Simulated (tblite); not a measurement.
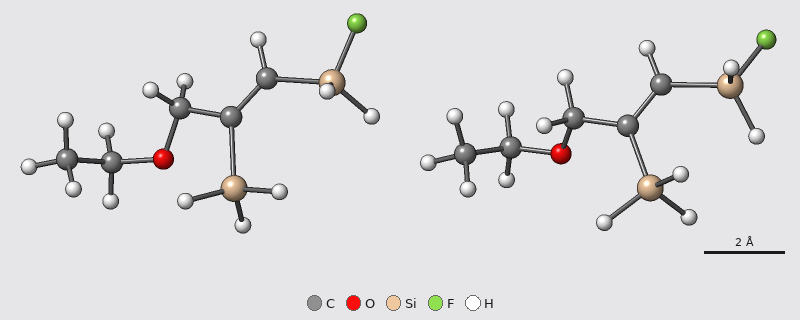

Two geometries of C₅H₁₃FOSi₂, drawn at one scale. One is the start of a relaxation, the other its converged end. A ball-and-stick model, seen at a tilt.

Method: GFN2-xTB geometry optimisation, gas phase in tblite. 

> Which geometry has the lower energy?

The left one is the relaxed one. An H atom moves most after the best rigid fit: 1.35 Å. By element the largest moves are H 1.35 Å, F 1.16 Å, Si 0.57 Å, C 0.48 Å, O 0.24 Å. Near-neighbour distances that change, for instance: O–Si 3.368 → 2.612 Å, Si–Si 3.267 → 3.646 Å, F–Si 1.698 → 1.618 Å, C–H 1.140 → 1.086 Å. Among the angles between lasting bonds that change: C–C–Si 123.7° → 109.5°, O–C–C 114.4° → 105.6°, Si–C–C 119.8° → 128.6°. Among other motions, groups turn about C–C by about 40°, C–Si by about 35°, C–Si by about 25°. Over 146 geometry steps the energy falls by 68.2 kJ/mol.

Run time: the GFN2-xTB geometry optimisation behind this (22 atoms in its input) took 1.5 s of wall time on one thread of Arm Neoverse V1, with a peak memory of 0.18 GiB. The host was shared with other jobs, which can slow a run.
